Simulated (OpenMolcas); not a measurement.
## Run report: BN (charge +1), single-point calculation

System: BN (boron nitride), charge +1, multiplicity 2.
Method: NEVPT2/cc-pVTZ (OpenMolcas 26.06).

The geometry is that of the parent species in another charge or spin state. The geometry comes from this level: PBE0-D4/def2-TZVP.

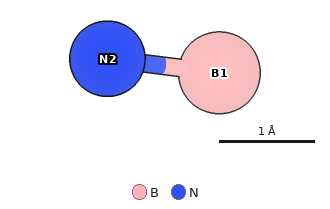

**Figure 1.** The structure (ball-and-stick view, seen at a tilt; atoms are numbered from 1 in the order of the input).

Input file:
```
&GATEWAY
  BASLIB = $CurrDir
  COORD
  2
  angstrom
  B        0.000000       0.000000      -0.023520
  N        0.000000       0.000000       1.291950
  BASIS = cc-pVTZ
  GROUP = NoSym

&SEWARD

&RASSCF
  FILEORB = $CurrDir/step2.RasOrb
  SPIN = 2
  NACTEL = 7 0 0
  INACTIVE = 2
  RAS2 = 8
  ORBLISTING = Nothing

&CASPT2
  PC-NEVPT2
  FROZEN = 2
```

Run on 1 thread of Intel Xeon (Granite Rapids), 64 GiB of memory available, shared host.

Command:
```bash
export MOLCAS_MEM=1860
pymolcas step6.inp > step6.log
```

Log:
```
--- Start Module: gateway ---

                                              &GATEWAY

                       available to each process: 1.9 GB of memory, 1 thread

 Basis Set     1 Label: B.CC-PVTZ
 Basis set is read from library:.
 basistype.tbl is not found

 Basis Set     2 Label: N.CC-PVTZ
 Basis set is read from library:.
 basistype.tbl is not found

++    Symmetry information:
      ---------------------

                    Character Table for C1

                             E
                    a        1  x, y, xy, Rz, z, xz, Ry, yz, Rx, I
--

++    Basis set information:
      ----------------------

      Basis set label: B.CC-PVTZ.........

      Electronic valence basis set:
      ------------------
      Associated Effective Charge   5.000000 au
      Associated Actual Charge      5.000000 au
      Nuclear Model: Point charge

      Shell  nPrim  nBasis  Cartesian Spherical Contaminant
         s      10       4        X
         p       5       3        X
         d       2       2                 X
         f       1       1                 X

      Basis set label: N.CC-PVTZ.........

      Electronic valence basis set:
      ------------------
      Associated Effective Charge   7.000000 au
      Associated Actual Charge      7.000000 au
      Nuclear Model: Point charge

      Shell  nPrim  nBasis  Cartesian Spherical Contaminant
         s      10       4        X
         p       5       3        X
         d       2       2                 X
         f       1       1                 X
--

++    Molecular structure info:
      -------------------------

                    ************************************************
                    **** Cartesian Coordinates / bohr, angstrom ****
                    ************************************************

     Center  Label                x              y              z                     x              y              z
        1      B1               0.000000       0.000000      -0.044446              0.000000       0.000000      -0.023520
        2      N2               0.000000       0.000000       2.441432              0.000000       0.000000       1.291950
--

            Nuclear Potential Energy             14.07953231 au

--- Stop Module: gateway /rc=_RC_ALL_IS_WELL_ ---

--- Start Module: seward ---

                                              &SEWARD

                       available to each process: 1.9 GB of memory, 1 thread

               SEWARD will generate:
                  Multipole Moment integrals up to order  2
                  Kinetic Energy integrals
                  Nuclear Attraction integrals (point charge)
                  One-Electron Hamiltonian integrals
                  Velocity integrals
                  Orbital angular momentum around (  0.0000   0.0000   1.3473 )
                  Velocity quadrupole around (  0.0000   0.0000   1.3473 )
                  Two-Electron Repulsion integrals

                   Integrals are discarded if absolute value <: 1.00E-14
                   Integral cutoff threshold is set to       <: 1.00E-16

            Nuclear Potential Energy             14.07953231 au

      Basis set specifications :
      Symmetry species         a
      Basis functions           60

--- Stop Module: seward /rc=_RC_ALL_IS_WELL_ ---

--- Start Module: rasscf ---

                                              &RASSCF

                       available to each process: 1.9 GB of memory, 1 thread

      Header of the ONEINT file:
      --------------------------

      OrdInt status: non-squared

      Cartesian coordinates in angstrom:
      -----------------------------------------------------
      No.  Label        X            Y            Z
      -----------------------------------------------------
       1   B1         0.00000000   0.00000000  -0.02352000
       2   N2         0.00000000   0.00000000   1.29195000
      -----------------------------------------------------
      Nuclear repulsion energy =   14.07953231

++    Wave function specifications:
      -----------------------------

      Number of closed shell electrons           4
      Number of electrons in active shells       7
      Max number of holes in RAS1 space          0
      Max nr of electrons in RAS3 space          0
      Number of inactive orbitals                2
      Number of active orbitals                  8
      Number of secondary orbitals              50
      Spin quantum number                      0.5
      State symmetry                             1
--

++    Orbital specifications:
      -----------------------

      Symmetry species                           1
                                                 a
      Frozen orbitals                            0
      Inactive orbitals                          2
      Active orbitals                            8
      RAS1 orbitals                              0
      RAS2 orbitals                              8
      RAS3 orbitals                              0
      Secondary orbitals                        50
      Deleted orbitals                           0
      Number of basis functions                 60
--

++    CI expansion specifications:
      ----------------------------

      Number of CSFs                          2352
      Number of determinants                  3920
      Number of root(s) required                 1
      Root chosen for geometry opt.              1
      CI root used                               1

      highest root included in the CI            1
      max. size of the explicit Hamiltonian    200
--

++    Optimization specifications:
      ----------------------------

      RASSCF algorithm: Conventional
      Maximum number of macro iterations       200
      Maximum number of SX iterations          100
      Threshold for RASSCF energy            1.000E-08
      Threshold for max MO rotation          1.000E-01
      Threshold for max BLB element          1.000E-04
      Level shift parameter                  5.000E-01
      Make Quasi-Newton update
--

      The MO-coefficients are taken from the file:
      step2.RasOrb
      Title: RASSCF average (pseudo-natural) orbitals

      Total molecular charge    1.00

      ************************************************************************************************************************
      *                                            Wave function control section                                             *
      ************************************************************************************************************************

                                         RASSCF iterations: Energy and convergence statistics
                                         ----------------------------------------------------

          iter iter root      energy       change     param      element    value   shift minimum  type update hh:mm:ss
 Nr of preliminary CI iterations:   6
        1   1    5    1   -78.71074160    0.00E+00   5.67E-04    4  23 1  3.56E-04*  0.00   0.00    SX    NO    0:00:00
        2   1    4    1   -78.71074199   -3.90E-07* -1.84E-04    3  23 1  3.11E-05   0.00   0.00    SX    NO    0:00:00
        3   1    4    1   -78.71074200   -1.25E-08*  6.58E-05    3  23 1  1.01E-05   0.00   0.00    SX    NO    0:00:00
        4   7    5    1   -78.71074554   -3.54E-06*  3.22E-04    4  23 1 -2.26E-04*  0.00   0.00    SX    NO    0:00:00
        5   4    5    1   -78.71074570   -1.64E-07*  2.20E-04    1  46 1  8.80E-05   0.00   1.68    LS   YES    0:00:00
        6   4    5    1   -78.71074574   -3.30E-08* -1.98E-04    1  46 1  9.93E-05   0.00   1.02    QN   YES    0:00:00
        7   3    4    1   -78.71074576   -2.26E-08* -1.70E-04    1  46 1  2.41E-05   0.00   1.41    QN   YES    0:00:00
        8   3    4    1   -78.71074576   -4.43E-09   5.42E-05    1  46 1 -1.08E-05   0.00   1.09    QN   YES    0:00:00
      Convergence after  8 iterations
        9   1    4    1   -78.71074576   -2.42E-10   5.42E-05    4  41 1  2.27E-06   0.00   1.09    QN   YES    0:00:00

      ************************************************************************************************************************
                                                      Wave function printout:
                       occupation of active orbitals, and spin coupling of open shells (u,d: Spin up or down)
      ************************************************************************************************************************

      Note: transformation to natural orbitals
      has been made, which may change the order of the CSFs.

      printout of CI-coefficients larger than  0.05 for root  1
      energy=     -78.710746
      conf/sym  11111111     Coeff  Weight
             1  222u0000   0.88809 0.78871
            13  2u2du000   0.14083 0.01983
            39  ud2200u0  -0.05109 0.00261
            49  2u2ud000   0.10516 0.01106
            74  22u00du0  -0.07557 0.00571
            89  2u20d0u0   0.08716 0.00760
            91  2u20u0d0   0.05901 0.00348
           120  220u0200   0.11665 0.01361
           134  2ududu00  -0.08511 0.00724
           135  2uduud00  -0.14380 0.02068
           165  202u2000   0.28459 0.08099
          1453  200u2200   0.05322 0.00283

      Natural orbitals and occupation numbers for root  1
      sym 1:   1.982188   1.727753   1.907713   0.977769   0.262278   0.094227   0.034308   0.013764

      ************************************************************************************************************************
      *                                                    Final results                                                     *
      ************************************************************************************************************************

++    Final optimization conditions:
      ------------------------------

      Average CI energy                             -78.71074576
      RASSCF energy for state  1                    -78.71074576
      Super-CI energy                                -0.00000000
      RASSCF energy change                            0.00000000
      Max change in MO coefficients              -7.964E-05
      Max non-diagonal density matrix element     5.425E-05
      Maximum BLB matrix element                  2.267E-06
      (orbital pair   4,  41 in symmetry   1)
      Norm of electronic gradient            7.504E-06
--

      Final state energy(ies):
      ------------------------

::    RASSCF root number  1 Total energy:    -78.71074576
      Von Neumann Entropy (Root   1) =  1.50697

      Mulliken population analysis for root number:  1
      -----------------------------------------------

++    Molecular charges:
      ------------------

      Mulliken charges per centre
      ---------------------------

                B1      N2
      Total    4.4037  6.5963

      N-E      0.5963  0.4037

      Total electronic charge=   11.000000

      Total            charge=    1.000000
--

      Expectation values of various properties for root number:  1
      -----------------------------------------------------------

++    Molecular properties:
      ---------------------

      Charge (e):
                      =    1.0000
      Dipole Moment (debye):
      Origin of the operator (angstrom)=    0.0000    0.0000    0.7129
                   X=  5.4576E-08               Y=  3.3715E-09               Z= -2.5476E+00           Total=  2.5476E+00
      Center of Charge (angstrom)
                     X=    0.00000001               Y=    0.00000000               Z=    0.18254023
      Quadrupole Moment (debye*angstrom):
      Origin of the operator (angstrom)=    0.0000    0.0000    0.7129
                  XX= -9.3916E+00              XY= -1.0432E-01              XZ= -1.5871E-08              YY= -7.6819E+00
                  YZ= -1.0103E-09              ZZ= -3.8360E+00
      In traceless form (debye*angstrom)
                  XX= -3.6327E+00              XY= -1.5649E-01              XZ= -2.3806E-08              YY= -1.0681E+00
                  YZ= -1.5154E-09              ZZ=  4.7007E+00
--

      Mulliken spin population analysis for root number:  1
      ---------------------------------------------------

++    Molecular charges:
      ------------------

      Mulliken spin population per centre
      ---------------------------

                B1      N2
      Total   -0.0076  1.0076

      Total electronic spin=    1.000000
--

      Average orbitals are written to the RASORB file
      Natural orbitals for root   1 are written to the RASORB.1 file
      Spin density orbitals for root   1 are written to the SPDORB.1 file

--- Stop Module: rasscf /rc=_RC_ALL_IS_WELL_ ---

--- Start Module: caspt2 ---

                                              &CASPT2

                       available to each process: 1.9 GB of memory, 1 thread

 ###############################################################################
 ###    WARNING: User changed nr of frozen orbitals.                         ###
 ###############################################################################

++    Wave function specifications:
      -----------------------------

      Number of closed shell electrons           0
      Number of electrons in active shells       7
      Max number of holes in RAS1 space          0
      Max number of electrons in RAS3 space      0
      Number of inactive orbitals                0
      Number of active orbitals                  8
      Number of secondary orbitals              50
      Spin quantum number                      0.5
      State symmetry                             1
      Number of CSFs                          2352
      Number of CASSCF root(s) available         1
      NEVPT2 state passed to geometry opt.       1
      A file JOBMIX will be created
      This is a CASSCF or RASSCF reference function
--

++    Orbital specifications:
      -----------------------

      Symmetry species                           1
                                                 a
      Frozen orbitals                            2
      Inactive orbitals                          0
      Active orbitals                            8
      Secondary orbitals                        50
      Deleted orbitals                           0
      Number of basis functions                 60
--

++    NEVPT2 specifications:
      ----------------------

      Type of calculation                        SS-NEVPT2
      Internal contraction for energies          partially and strongly contracted
                                                 (PC-NEVPT2 and SC-NEVPT2)
      Denominator threshold for SC-NEVPT2        1.00E-09
      Fock operator                              state-specific
      0th-order Hamiltonian                      DYALL
      IPEA shift                                 0.00
      Real shift                                 0.00
      Imaginary shift                            0.00
      The input orbitals will be transformed to quasi-canonical
--

--------------------------------------------------------------------------------
 Estimated memory requirements:
  POLY3 :                   517190
  RHS:                      439256
  SIGMA :                   433600
  PRPCTL:                        0
 Available workspace:    232471149

++ NEVPT2 computation for group   1

********************************************************************************
 Multi-State initialization phase begins for group   1
--------------------------------------------------------------------------------
********************************************************************************
 Compute H0 matrices for state    1
--------------------------------------------------------------------------------
--------------------------------------------------------------------------------
 H0 matrices have been computed.

********************************************************************************
  NEVPT2 EQUATION SOLUTION
--------------------------------------------------------------------------------

  Total nr of NEVPT2 parameters:
   Before reduction:      105800
   After  reduction:      105800

 Variance of |WF0>:       0.5477861325
-----------------------------------------------------------------------------------------------------------------------------

  FINAL PC-NEVPT2 RESULT:

      Reference energy:         -78.7107457625
      E2 (Non-variational):      -0.1034299663
      E2 (Variational):          -0.1034299663
      Total energy:             -78.8141757288
      Residual norm:              0.0000000000
      Reference weight:           0.97337

      Contributions to the PC-NEVPT2 correlation energy
      Active & Virtual Only:         -0.1034299663
      One Inactive Excited:           0.0000000000
      Two Inactive Excited:           0.0000000000

  FINAL SC-NEVPT2 RESULT:

      Reference energy:         -78.7107457625
      E2 (Non-variational):      -0.1013180310
      E2 (Variational):          -0.1013180310
      Total energy:             -78.8120637934
      Residual norm:              0.0000000000
      Reference weight:           0.97562

      Contributions to the SC-NEVPT2 correlation energy
      Active & Virtual only:         -0.1013180310
      One Inactive Excited:           0.0000000000
      Two Inactive Excited:           0.0000000000

++ Denominators, etc.
--------------------------------------------------------------------------------------------------------------
 Report on small energy denominators, large coefficients, and large energy contributions.
CASE  SYMM ACTIVE-MIX  NON-ACTIVE INDICES          DENOMINATOR     RHS VALUE       COEFFICIENT     CONTRIBUTION
--

   (Skipping property calculation,
    use PROP keyword to activate)
--

  Total PC-NEVPT2 energies:
::    PC-NEVPT2 Root  1     Total energy:    -78.81417573

  A NEW JOBIPH FILE NAMED 'JOBMIX' IS PREPARED.
********************************************************************************
--- Stop Module: caspt2 /rc=_RC_ALL_IS_WELL_ ---

.##################.
.# Happy landing! #.
.##################.

    Timing: Wall=2.30 User=1.93 System=0.36
```

Summary:

| quantity | value |
| --- | --- |
| outcome | converged |
| total energy | −78.814176 hartree |
| basis functions | 60 |
| wall time | 2.5 s |
| peak memory | 0.39 GiB |
